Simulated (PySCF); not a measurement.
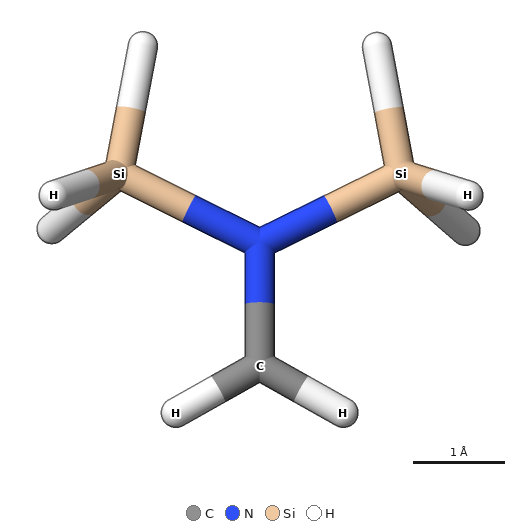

*The structure as given in the input (stick view, seen at a tilt).*

# Geometry relaxation, with input and output: CH8NSi2

The run: geometry relaxation of CH8NSi2, multiplicity 2. Method and program: PBE0-D3(BJ)/def2-SVP geometry optimisation, gas phase (PySCF 2.14.0).

Input:
```
{"job": {"xc": "PBE0", "basis": "def2-SVP", "d3": "d3bj", "grid": 1, "kind": "geom"}, "charge": 0, "multiplicity": 2}
C     -0.248853     1.375575     0.168417
N     -0.026193     0.025214     0.165506
Si     1.601962    -0.503230     0.533241
Si    -1.397269    -0.994888    -0.215093
H      0.554281     2.047300     0.392391
H     -1.231931     1.753045    -0.024825
H      2.513277     0.086209    -0.454569
H      1.579420    -1.957614     0.467770
H      1.954117    -0.004041     1.867927
H     -0.910962    -2.365850    -0.155385
H     -1.887573    -0.628317    -1.548881
H     -2.453082    -0.737726     0.771615
```

The first line tells a small driver script what to run in PySCF; the rest is the geometry in Å.

Hardware: 1 CPU thread, shared host.

Launch command:
```bash
OMP_NUM_THREADS=1 python <driver script> task.json out
```

The program's output:
```
step   0  E = -676.00400511  max force = 0.013900
step   1  E = -676.00795390  max force = 0.002559
step   2  E = -676.00803703  max force = 0.000442
step   3  E = -676.00803968  max force = 0.000061
optimisation converged
```

Trajectory as extended XYZ (Å, eV, eV/Å), 4 frames, from step=0 to step=3:
```
12
Properties=species:S:1:pos:R:3:forces:R:3 step=0 energy=-18395.00593
C    -0.2488    1.3756    0.1684   -0.0169   0.1412  -0.0150
N    -0.0262    0.0252    0.1655    0.0913  -0.5578  -0.0096
Si    1.6020   -0.5032    0.5332   -0.5465   0.2424  -0.1160
Si   -1.3973   -0.9949   -0.2151    0.4325   0.3942   0.1347
H     0.5543    2.0473    0.3924    0.5562   0.5616   0.1609
H    -1.2319    1.7530   -0.0248   -0.7148   0.3559  -0.1393
H     2.5133    0.0862   -0.4546    0.4515   0.1289  -0.3016
H     1.5794   -1.9576    0.4678    0.1588  -0.6653   0.0162
H     1.9541   -0.0040    1.8679    0.2648   0.0905   0.4772
H    -0.9110   -2.3659   -0.1554    0.0687  -0.6835  -0.0222
H    -1.8876   -0.6283   -1.5489   -0.2781   0.0074  -0.4813
H    -2.4531   -0.7377    0.7716   -0.4674  -0.0156   0.2962
12
Properties=species:S:1:pos:R:3:forces:R:3 step=1 energy=-18395.11339
C    -0.2569    1.4306    0.1671   -0.0188   0.1167   0.0004
N    -0.0313    0.0584    0.1642    0.0133  -0.0817   0.0008
Si    1.5958   -0.5002    0.5348    0.1316  -0.0115   0.0318
Si   -1.3942   -0.9891   -0.2134   -0.1199  -0.0506  -0.0408
H     0.5590    2.1200    0.3980   -0.0279  -0.0503  -0.0075
H    -1.2578    1.8219   -0.0310    0.0433  -0.0378   0.0064
H     2.5796    0.0544   -0.4490   -0.0495  -0.0009   0.0135
H     1.6177   -1.9901    0.4824   -0.0596   0.0322  -0.0149
H     2.0138   -0.0374    1.8966   -0.0426   0.0047  -0.0351
H    -0.9387   -2.4079   -0.1663    0.0456   0.0486   0.0189
H    -1.9354   -0.6790   -1.5752    0.0364   0.0158   0.0365
H    -2.5060   -0.7801    0.7682    0.0481   0.0146  -0.0101
12
Properties=species:S:1:pos:R:3:forces:R:3 step=2 energy=-18395.11565
C    -0.2556    1.4281    0.1643    0.0010  -0.0038  -0.0011
N    -0.0305    0.0547    0.1628   -0.0035   0.0227  -0.0012
Si    1.5972   -0.5011    0.5362   -0.0028  -0.0124  -0.0033
Si   -1.3955   -0.9905   -0.2141    0.0066  -0.0112   0.0030
H     0.5607    2.1144    0.3967   -0.0048  -0.0040   0.0001
H    -1.2559    1.8169   -0.0348    0.0061  -0.0018   0.0004
H     2.5749    0.0557   -0.4492   -0.0040  -0.0017   0.0041
H     1.5999   -1.9896    0.4788   -0.0020   0.0077   0.0017
H     2.0039   -0.0336    1.8974   -0.0027  -0.0018  -0.0042
H    -0.9224   -2.4019   -0.1594   -0.0011   0.0078  -0.0006
H    -1.9304   -0.6749   -1.5746    0.0023  -0.0019   0.0046
H    -2.5001   -0.7763    0.7714    0.0048   0.0004  -0.0034
12
Properties=species:S:1:pos:R:3:forces:R:3 step=3 energy=-18395.11572
C    -0.2549    1.4301    0.1615    0.0008  -0.0023  -0.0013
N    -0.0305    0.0569    0.1615    0.0000  -0.0006   0.0000
Si    1.5952   -0.5022    0.5374   -0.0004   0.0032  -0.0005
Si   -1.3939   -0.9908   -0.2137   -0.0004   0.0028  -0.0009
H     0.5611    2.1159    0.3954    0.0000   0.0009   0.0012
H    -1.2547    1.8190   -0.0389   -0.0001   0.0012  -0.0010
H     2.5746    0.0531   -0.4466    0.0027  -0.0015   0.0002
H     1.5951   -1.9902    0.4808   -0.0015  -0.0004   0.0000
H     2.0004   -0.0352    1.8988    0.0008  -0.0005   0.0013
H    -0.9189   -2.4010   -0.1582    0.0011   0.0001   0.0013
H    -1.9292   -0.6773   -1.5741   -0.0014  -0.0014  -0.0008
H    -2.4980   -0.7763    0.7717   -0.0017  -0.0015   0.0006
```

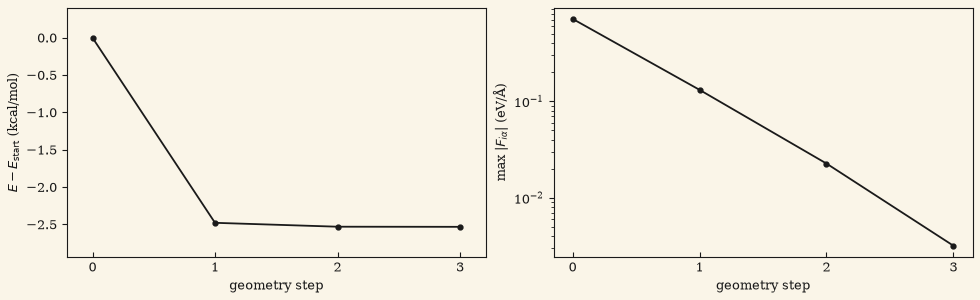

*Progress of the relaxation, step by step (steps are counted from 0).*

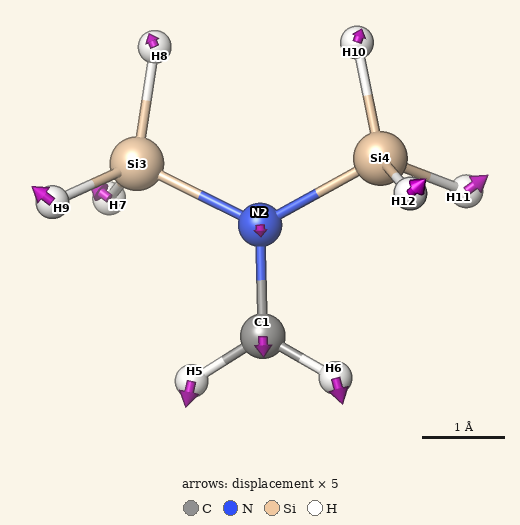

*The starting structure with the displacements as pink arrows, magnified 5 times (ball-and-stick view, seen at a tilt). The two geometries are laid on each other by the best rigid fit.*

After 3 geometry steps the energy has fallen by 2.53 kcal/mol. The largest force component goes from 0.71 to 0.0032 eV/Å. The largest moves after the best rigid fit, 0.069 Å, are those of H6 and H11. Largest moves by element: H 0.069 Å, C 0.054 Å, N 0.032 Å, Si 0.006 Å. Distances before and after: Si3–H8 1.456 → 1.489 Å, Si3–H7 1.468 → 1.495 Å, C1–N2 1.369 → 1.391 Å, C1–H5 1.071 → 1.091 Å. Among the angles that change: H10–Si4–H11 112.6° → 110.3°. (Atoms are counted from 1 in the order of the input.)

Summary:

- outcome: converged
- total energy: −676.008040 hartree
- ⟨S²⟩: 0.754
- dipole moment: 0.17 D
- point group: C2v
- wall time: 18 s
- peak memory: 0.77 GiB

Hardware used: one thread of Arm Neoverse V2. The machine was shared with other jobs.
